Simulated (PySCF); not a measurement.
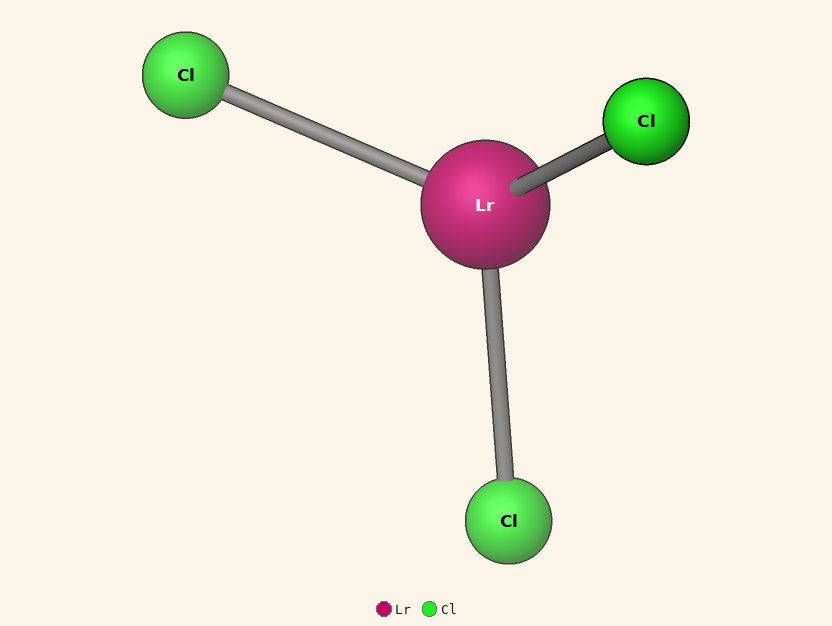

Distant atoms are faded towards the background colour. Charge 0, singlet. The geometry was computed by an optimisation with PBE/RSC97/def2-TZVP with core potentials.

Q: List the symmetry elements and name the point group.

A: It has 1 C3 axis and 3 mirror planes, so the point group is C3v. The group has 6 operations. The geometry is achiral, and symmetry allows a dipole moment.

The search tried a few shapes and spins; others may lie lower.

Cost: the calculation behind this (4 atoms in its input) took 2.1 min of wall time on 8 threads (processor not recorded).
